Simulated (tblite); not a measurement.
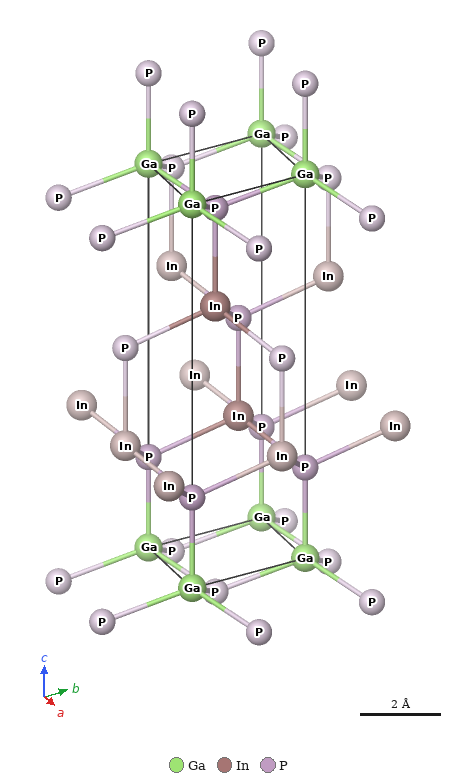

*The structure as given in the input (ball-and-stick view of the cell of the calculation, seen slightly off an axis; neighbours outside the cell are drawn fainter). An atom can appear more than once, as a periodic image.*

Near neighbours in the periodic cell (some may lie outside the picture): Ga has 4 P at 2.36 to 2.46 Å; In has 4 P at 2.52 to 2.56 Å; P has 3 Ga at 2.46 Å and 1 In at 2.56 Å; P has 4 In at 2.52 to 2.54 Å; P has 1 Ga at 2.36 Å and 3 In at 2.52 Å.

## Run report: In$_{2}$GaP$_{3}$, single-point calculation

System: In$_{2}$GaP$_{3}$ (P3m1, 6 atoms in the cell).
Method: GFN1-xTB tight binding on a periodic cluster of cells at the zone centre (tblite 0.8.0).

The structure was built on a prototype by a generator; it need not be a known phase. The run did not end well. The geometry comes from this level: r2SCAN.

The input:
```python
import json
from ase import Atoms
from ase.build import make_supercell
from ase.units import Bohr, GPa, Hartree
from tblite.interface import Calculator

atoms = Atoms(['Ga', 'In', 'In', 'P', 'P', 'P'],
              cell=[[4.07058512, 0.0, 0.0], [-2.03529256, 3.52523012, 0.0], [0.0, 0.0, 9.99974146]],
              scaled_positions=[[0.0, 0.0, 0.000912444], [0.666666667, 0.333333333, 0.673666464], [0.333333333, 0.666666667, 0.327488696], [0.666666667, 0.333333333, 0.929555459], [0.333333333, 0.666666667, 0.581857331], [0.0, 0.0, 0.236519607]],
              pbc=True)
cluster = make_supercell(atoms, [[3, 0, 0], [0, 3, 0], [0, 0, 1]])
calc = Calculator('GFN1-xTB', cluster.numbers, cluster.positions / Bohr, lattice=cluster.cell[:] / Bohr, periodic=cluster.pbc)
calc.set('temperature', 0.02 / Hartree)
calc.set('max-iter', 150)
res = calc.singlepoint()
levels = res.get('orbital-energies') * Hartree
nv = round(res.get('orbital-occupations').sum() / 2)
cells = len(cluster) // len(atoms)
out = {'energy_per_cell': res.get('energy') * Hartree / cells, 'homo': levels[nv - 1], 'lumo': levels[nv],
       'stress': (-res.get('virial') * Hartree / cluster.get_volume() / GPa).tolist(), 'charges': res.get('charges')[:len(atoms)].tolist(), 'electrons': 2 * nv / cells}
json.dump(out, open('results.json', 'w'))
for key, value in out.items():
    print(key, value)
```

Launched with:
```bash
python run.py
```

What the program printed:
```
------------------------------------------------------------
  cycle        total energy    energy error   density error
------------------------------------------------------------
      1     0.1548446652592   0.0000000E+00   0.0000000E+00
------------------------------------------------------------

tblite.exceptions.TBLiteRuntimeError: (sygvd) failed to solve eigenvalue problem. info=125
```

Outcome:

| quantity | value |
| --- | --- |
| outcome | ended with an error |
| space group (tolerance 0.01 Å) | P3m1 (156) |
| hardware | 1 thread of Arm Neoverse V1, 24 GiB of memory available, shared host |
| wall time | 1.6 s |
| peak memory | 0.12 GiB |

The run ended with an error.
